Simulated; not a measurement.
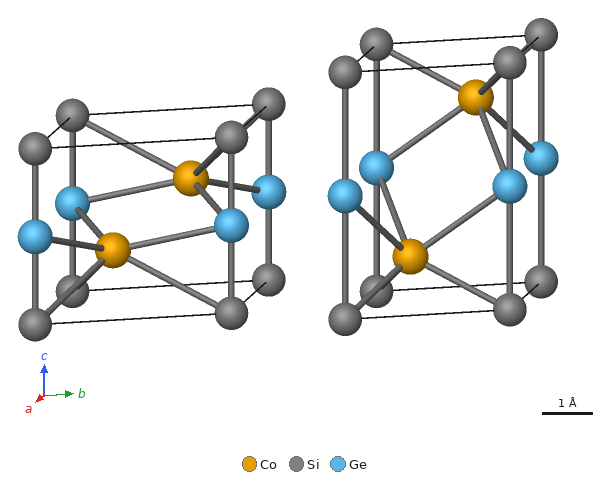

Two geometries of a crystal of Co2SiGe (a generated structure, set up in P-3m1) (coarse preliminary run), drawn at one scale. One is the start of a relaxation, the other its converged end. Style: ball-and-stick. Shown: the cell of the calculation, slightly off an axis.

Method: DFT PBE, scalar-relativistic, plane waves, PAW. Set-up: plane-wave cutoff 420 eV; k-point mesh 6 × 6 × 6; occupations gaussian; smearing width 0.1 eV; collinear spin; cell and atoms relaxed; force threshold 0.04 eV/Å; at most 70 steps.

> Which of the two is the end point?

The right one is the relaxed one. The largest moves relative to the cell, 0.68 Å, are those of Co atoms. Ge and Si stay in place. Cell: a = b 4.189 → 3.515 Å (−16.1 %), c 3.581 → 5.029 Å (+40.4 %). Volume −1.1 %. Some distances before and after: Ge–Si 1.791 → 2.514 Å, Co–Si 2.704 → 2.272 Å, Co–Ge 2.487 → 2.520 Å. Among the angles between lasting bonds that change: Ge–Co–Ge 114.7° → 88.5°, Si–Co–Ge 122.6° → 128.8°. The space group stays P-3m1 (No. 164). After 13 accepted moves (16 points after the start) the energy has fallen by 2229 meV per atom. Largest force component: 0.97 eV/Å at the start, 0.00019 eV/Å at the end. The pressure goes from 45.02 to 0.05 GPa. The SCF was repeated 3 times at an unchanged geometry on a basis and grid sized afresh for the cell, which shifted the energy by 97.8 meV per atom at most. The program noted that the starting moments weren't kept. The run may lie on a higher electronic state than the lowest, so the end point isn't shown to be the ground-state structure.

Time and hardware: the PBE cell relaxation behind this (4 atoms in its input) took 6.4 min (wall time) on one thread of Intel Xeon Platinum 8259CL (Skylake/Cascade Lake), with a peak memory of 0.52 GiB. Launch command: `dft run input.yaml --threads 1 --pin off --max-ram 2560MiB --backend cpu --events-out ev --progress --plain --runs-dir out`. The host was shared with other jobs. The program was a development build.
